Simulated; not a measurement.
# From HSE06 to G0W0: Bi3B4As (ordered alloy, started on the zincblende lattice) (P-43m)

How far does one-shot GW move the HSE06 gap of Bi3B4As (ordered alloy, started on the zincblende lattice) (P-43m)?

Program: the unnamed code. Level of theory: HSE06, then G0W0 on it, plane waves, PAW. Results are calculated unless marked as measured.

**1. Starting point**

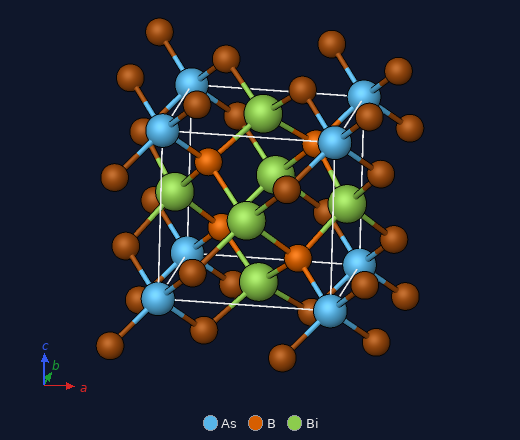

Start, viewed slightly off an axis; arsenic blue, boron orange, bismuth green. Some periodic images of atoms are drawn too.

The structure was relaxed with PBE. The runs that relaxed it are not among those shown. Spin-orbit coupling is left out unless a step names it. The default PAW set here is soft_2. Its files were made with PBE.

**2. The starting point: HSE06**

HSE06 mixes in a quarter of exact exchange at short range.

This step: DFT, HSE06, plane waves, PAW.

File input.yaml:

```yaml
crystal:
  lattice:
    - [5.3370422133, 0.0, 0.0]
    - [0.0, 5.3370422133, 0.0]
    - [0.0, 0.0, 5.3370422133]
  atoms:
    - { symbol: As, position: [0.0, 0.0, 0.0] }
    - { symbol: B, position: [0.7670308194, 0.7670308194, 0.7670308194] }
    - { symbol: Bi, position: [0.5, 0.5, 0.0] }
    - { symbol: B, position: [0.2329691806, 0.2329691806, 0.7670308194] }
    - { symbol: Bi, position: [0.5, 0.0, 0.5] }
    - { symbol: B, position: [0.2329691806, 0.7670308194, 0.2329691806] }
    - { symbol: Bi, position: [0.0, 0.5, 0.5] }
    - { symbol: B, position: [0.7670308194, 0.2329691806, 0.2329691806] }
kpoints:
  mp_grid: { grid: [4, 4, 4] }
  band_path:
    path: [[0.0, 0.0, 0.0], [0.0, 0.5, 0.0], [0.5, 0.5, 0.0], [0.5, 0.5, 0.5]]
    npoints: 1
hamiltonian:
  xc: hse06
scf:
  occupations: { method: fixed }
  n_extra_bands: 6
output:
  eigenvalues: true
```

Run with:

```
$ dft run input.yaml --threads 8 --pin off --max-ram 13824MiB --backend cpu --events-out ev --progress --plain --runs-dir out
```

Numbers of over 12 decimals in the logs are rounded to 6 here.

The log of the run:

```text
scf.n_extra_bands = 6 over 36 filled bands (N_el = 72.0): the run solves 42 bands
Engine: dft, aarch64-unknown-linux-gnu
Pseudopotentials: kind: paw
Pseudopotential: As, paw, valence charge 15, recommended cutoff 420 eV (normal), As.paw
Pseudopotential: B, paw, valence charge 3, recommended cutoff 420 eV (normal), B.paw
Pseudopotential: Bi, paw, valence charge 15, recommended cutoff 420 eV (normal), Bi.paw
Functional definition: HSE06
  parameter a = 0.25
  parameter omega = 0.11/bohr
  exchange = pbe_x - a*pbe_x_sr(omega) + a*exact_x_sr(omega)
  correlation = pbe_c
davidson cushion auto → on  (no smearing: the cushion is to keep the highest requested band from converging to the state above it; pin scf.eigensolver.cushion to override)
Crystal: 8 atoms, lattice volume = 152.020 Å³
Basis set: ecut = 420 eV, 2945 PW (Γ)
Bands: 42, of which v1, the nominal top of the filled ones, is band 36 counted from 1 (35 counted from 0)
Symmetry: 24 space group operations
Space group: P-43m (ITA 215), of the structure as read, at distance tolerance 5.3e-5 Å
k-points: 10 of 64 (time reversal used)
Non-local potential: As, projectors of the file, l = 0: 2, l = 1: 2, l = 2: 3, l = 3: 1
Non-local potential: B, projectors of the file, l = 0: 2, l = 1: 2, l = 2: 1
Non-local potential: Bi, projectors of the file, l = 0: 2, l = 1: 2, l = 2: 2, l = 3: 2
PAW form: soft (Blöchl's): semilocal exchange-correlation on the pseudo side does not see the compensation charge
PAW frozen core: As, regenerated for the run's functional, and the local potential with it (the file was generated under x = pbe(κ = 0.804, μ = 0.219515), c = pbe(β = 0.066725))
PAW frozen core: B, regenerated for the run's functional, and the local potential with it (the file was generated under x = pbe(κ = 0.804, μ = 0.219515), c = pbe(β = 0.066725))
PAW frozen core: Bi, regenerated for the run's functional, and the local potential with it (the file was generated under x = pbe(κ = 0.804, μ = 0.219515), c = pbe(β = 0.066725))
PAW one-centre angular grid: As, 590 points (default); XC on 64 Gauss nodes
PAW one-centre angular grid: B, 110 points (default); XC on 64 Gauss nodes
PAW one-centre angular grid: Bi, 590 points (default); XC on 64 Gauss nodes
Initial density: superposition of atomic densities (neutral atoms: chi_scale 0, normalization atom), corrected by the library's trained network
Initial wavefunctions: pseudopotential atomic-orbital guess
Functional: x = pbe(κ = 0.804, μ = 0.219515), c = pbe(β = 0.066725), warm-up for x = pbe(κ = 0.804, μ = 0.219515) + 0.25 (exact − pbe) at short range (hse, ω = 0.207870 Å⁻¹), c = pbe(β = 0.066725); HSE06 as pw.x's `hse` composes it (authors' and Libxc's form: `xc: wpbeh`)
SCF iter   1: F=—  HF=-42664.116152 eV  |F-HF|=—  |Δ(HF+E_count)|=         —  Δρ=1.77e-3  dr2=7.52e-3  ethr=1.77e-3  ⟨swp⟩=7.6  Hψ=1863  notcnv=0
preconditioner: auto → none  [insulator: Δε(μ)=0.496 eV  Ē_g=16.664 eV  n_scr=32 (ndim 8)  ℏωp=23.7 eV  f_vac=0.005]
SCF iter   2: F=—  HF=-42664.119480 eV  |F-HF|=—  |Δ(HF+E_count)|=   3.33e-3  Δρ=7.39e-4  dr2=1.23e-3  ethr=1.04e-5  ⟨swp⟩=6.0  Hψ=1546  notcnv=0  defer=6
SCF iter   3: F=—  HF=-42664.119776 eV  |F-HF|=—  |Δ(HF+E_count)|=   2.96e-4  Δρ=3.85e-4  dr2=2.38e-4  ethr=1.71e-6  ⟨swp⟩=4.2  Hψ=1139  notcnv=0  defer=2
SCF iter   4: F=—  HF=-42664.119959 eV  |F-HF|=—  |Δ(HF+E_count)|=   1.83e-4  Δρ=1.56e-4  dr2=2.75e-5  ethr=3.31e-7  ⟨swp⟩=3.9  Hψ=1102  notcnv=0  defer=1
iter 5 solved again at ethr=1.46e-9 eV; its pass at ethr=3.82e-8 eV (dr2=1.05e-6 eV) is discarded
SCF iter   5: F=-42664.120015 eV  HF=-42664.120013 eV  |F-HF|=1.82e-6  |Δ(HF+E_count)|=   5.38e-5  Δρ=3.01e-5  dr2=9.54e-7  ethr=1.46e-9  ⟨swp⟩=4.5  Hψ=2501  notcnv=0  defer=1
eigensolver tolerance schedule: the retry pair's looser diagonalisation over-reported the residual by 0.10 of it (diagonalisation noise at 0.10 of the residual, at the tolerance the schedule requests for it); recorded, not acted on — ethr = c·dr2/N_el stays at c = 1.0e-1
SCF 1 stopped early in 5 iterations: F = -42664.120015 eV  dr2 = 9.54e-7
  greatest PAW one-centre occupation: 0.999 electrons in one spin orbital (limit 2), on the As atom at site 0 (counted from 0), in its partial waves of l = 2
Initial density: handed on by an earlier stage of this run
Initial wavefunctions: those handed on with the density
Functional: x = pbe(κ = 0.804, μ = 0.219515) + 0.25 (exact − pbe) at short range (hse, ω = 0.207870 Å⁻¹), c = pbe(β = 0.066725); HSE06 as pw.x's `hse` composes it (authors' and Libxc's form: `xc: wpbeh`)
Exchange kernel: α = 0.2500, screened, ω = 0.2079 Å⁻¹, Wigner–Seitz truncation, v(0) = 1046.1778 eV·Å³, q-mesh 4×4×4, nearest image of the exchange supercell L = 21.35 Å, pair-density grid 24×24×24, without the augmentation charges, whose exchange is taken in its separable form by FFT convolution over the k-point mesh (sized by the pseudopotential files, 36×36×36 at the most), smooth part of the exact exchange by density-matrix convolution
Frozen-core exchange: fock
SCF iter   1: F=—  HF=-42677.154563 eV  |F-HF|=—  |Δ(HF+E_count)|=         —  Δρ=5.89e-3  dr2=5.01e-2  ethr=1.33e-8  ⟨swp⟩=11.3  Hψ=3278  notcnv=0
preconditioner: auto → none  [insulator: Δε(μ)=0.976 eV  Ē_g=9.776 eV  n_scr=32 (ndim 8)  ℏωp=17.0 eV  f_vac=0.004]
SCF iter   2: F=—  HF=-42677.134151 eV  |F-HF|=—  |Δ(HF+E_count)|=   2.04e-2  Δρ=2.12e-3  dr2=6.92e-3  ethr=1.33e-8  ⟨swp⟩=8.8  Hψ=2583  notcnv=0
SCF iter   3: F=—  HF=-42677.152498 eV  |F-HF|=—  |Δ(HF+E_count)|=   1.83e-2  Δρ=1.56e-3  dr2=1.83e-3  ethr=1.33e-8  ⟨swp⟩=8.2  Hψ=2299  notcnv=0
SCF iter   4: F=—  HF=-42677.152097 eV  |F-HF|=—  |Δ(HF+E_count)|=   4.01e-4  Δρ=5.69e-4  dr2=2.87e-4  ethr=1.33e-8  ⟨swp⟩=5.9  Hψ=1903  notcnv=0
SCF iter   5: F=—  HF=-42677.152082 eV  |F-HF|=—  |Δ(HF+E_count)|=   1.48e-5  Δρ=7.40e-5  dr2=8.54e-5  ethr=1.33e-8  ⟨swp⟩=4.8  Hψ=1509  notcnv=0
SCF iter   6: F=—  HF=-42677.152692 eV  |F-HF|=—  |Δ(HF+E_count)|=   6.10e-4  Δρ=1.70e-4  dr2=7.67e-5  ethr=1.33e-8  ⟨swp⟩=5.4  Hψ=1680  notcnv=0
SCF iter   7: F=-42677.152667 eV  HF=-42677.152668 eV  |F-HF|=1.34e-6  |Δ(HF+E_count)|=   2.42e-5  Δρ=3.43e-5  dr2=3.82e-6  ethr=1.33e-8  ⟨swp⟩=4.4  Hψ=1403  notcnv=0
SCF 2 stopped early in 7 iterations: F = -42677.152667 eV  dr2 = 3.82e-6
hybrid outer 1: dexx = +2.320e-2 eV, tail = 9.30e-5 eV
Exchange kernel: α = 0.2500, screened, ω = 0.2079 Å⁻¹, Wigner–Seitz truncation, v(0) = 1046.1778 eV·Å³, q-mesh 4×4×4, nearest image of the exchange supercell L = 21.35 Å, pair-density grid 24×24×24, without the augmentation charges, whose exchange is taken in its separable form by FFT convolution over the k-point mesh (sized by the pseudopotential files, 36×36×36 at the most), smooth part of the exact exchange by density-matrix convolution
Frozen-core exchange: fock
SCF iter   1: F=—  HF=-42677.152919 eV  |F-HF|=—  |Δ(HF+E_count)|=         —  Δρ=3.94e-5  dr2=2.73e-6  ethr=6.46e-7  ⟨swp⟩=3.1  Hψ=951  notcnv=0
preconditioner: auto → none  [insulator: Δε(μ)=1.033 eV  Ē_g=9.782 eV  n_scr=32 (ndim 8)  ℏωp=17.0 eV  f_vac=0.004]
SCF iter   2: F=—  HF=-42677.152920 eV  |F-HF|=—  |Δ(HF+E_count)|=   1.57e-6  Δρ=1.93e-5  dr2=5.27e-7  ethr=3.38e-9  ⟨swp⟩=5.1  Hψ=1526  notcnv=0
SCF iter   3: F=—  HF=-42677.152922 eV  |F-HF|=—  |Δ(HF+E_count)|=   1.50e-6  Δρ=9.04e-6  dr2=1.79e-7  ethr=3.98e-10  ⟨swp⟩=5.8  Hψ=1325  notcnv=0  defer=5
iter 4 solved again at ethr=2.71e-12 eV; its pass at ethr=2.15e-10 eV (dr2=1.95e-9 eV) is discarded
SCF iter   4: F=-42677.152922 eV  HF=-42677.152922 eV  |F-HF|=5.46e-10  |Δ(HF+E_count)|=   3.66e-8  Δρ=1.64e-6  dr2=9.62e-9  ethr=2.71e-12  ⟨swp⟩=4.4  Hψ=2460  notcnv=0
SCF 3 converged in 4 iterations: F = -42677.152922 eV  dr2 = 9.62e-9
hybrid outer 2: dexx = +1.942e-6 eV, tail = 4.97e-8 eV, Δε = 4.47e-3 eV (about 1.65e-4 eV left of the loop's levels)
NSCF: frozen V_eff on 4 k-points
hybrid SCF converged: 2 outer / 11 inner (+5 warm-up), last move |dexx| = 1.94e-6 eV, tail = 4.97e-8 eV
Stability not checked: this state was not tested for a lower state beside it, because the functional holds exact exchange (a hybrid, or Hartree-Fock), whose exchange loop this test does not read (fock_operator; see scf.lower_state_search)
Free energy (F): -42677.152922 eV
Frozen-core exchange: fock
Harris-Foulkes:  -42677.152922 eV  (|F-HF|=5.46e-10)
Internal energy: -42677.152922 eV  (E = F + TS)
E sigma→0 (E₀):  -42677.152922 eV
Fermi energy:    10.318937 eV
--- Per-component energies (eV) ---
  E_band       = -621.944425
  E_kinetic    = 1187.462185
  E_local      = -6446.947194  (includes V_loc(G=0)·N_el)
  E_nonlocal   = 1060.245126
  E_hartree    = 2507.899201
  E_xc         = -525.375555
  E_vxc        = -523.083310  (∫ρ·V_xc dr)
  E_exx        = -186.491924  (= α·E_x^exact, valence–valence)
  E_paw        = -34100.618464  (= ΣΔE_a)
  E_vpaw       = -542.435281  (= ΣTr[D̂ρ^β])
  E_aug_tail   = -0.001283  (compensation charges beyond the density's cutoff)
  E_ewald      = -6172.968898
  E_core_change = -0.356115  (= ΣΔE_core)
  E_smearing   = -0.000000  (= −TS)
  E_closure    = -0.000000  (closes the sum)
  Σ components = -42677.152922   (vs F -42677.152922, Δ=-7.28e-12)
--- Band table (eV; the first three rows and the last of 10) ---
  k-point 0: bands = [... 32 lower, 6.7017, 10.3189, 10.3189, 10.3189, 11.5737, 11.5737, 11.7437, 11.7437, ... 2 higher]
  k-point 1: bands = [... 32 lower, 6.7707, 8.3816, 9.3577, 9.3577, 11.5384, 12.2563, 12.9305, 12.9305, ... 2 higher]
  k-point 2: bands = [... 32 lower, 7.3802, 7.3802, 8.2253, 8.2253, 11.7621, 12.1108, 13.6736, 13.8947, ... 2 higher]
  k-point 9: bands = [... 32 lower, 8.8774, 8.8774, 9.1553, 9.1553, 11.3520, 11.6669, 11.6669, 11.6669, ... 2 higher]
```

Run time: 34 s. Hardware: 8 threads of Arm Neoverse V2, shared host; peak memory 3.2 GiB.

The column dr2 measures how far the density is from self-consistency, as an energy; F and HF (Harris–Foulkes) agree once it is small.

Numbers from this step:

```
gap                     : 1.033 eV
valence top at          : Γ
conduction bottom at    : R
least direct gap        : 1.255 eV
exact-exchange fraction : 0.25
```

Over mesh and listed points the gap is 1.033 eV, from k = Γ to k = (0.500, 0.500, 0.500). The least direct gap found is 1.255 eV, at k = Γ.

(Continued in part 2 of 2.)

[Paths, hosts, dates, memory and timing lines, banners, echoed tables and standing remarks are left out of the program output.]

[Logs are printed without paths, hosts, clocks, repeated set-up lines and the standing remarks that a program may print on its own settings, such as how far it seeks lower states.]

[Runs of the session that timed out or met a known fault of the program may be left out.]

[Cells called generated may have been cut or substituted from an entry of the Crystallography Open Database or the Materials Project.]

[Hosts, paths, dates, database ids (printed as entryN), source tags and the programs' standing remarks are cut or masked in the printed files.]

[Where an RPA ε∞ is given, it is that of the G0W0 mesh and is not shown converged in it. Names of k-points follow the symmetry that the program found, which can be lower than the space group named. Band edges on a path are those of the sampled points; other points can move an edge, and change direct to indirect where valleys lie close.]

[Hybrid gaps are those of their k-mesh and are not shown converged in it.]
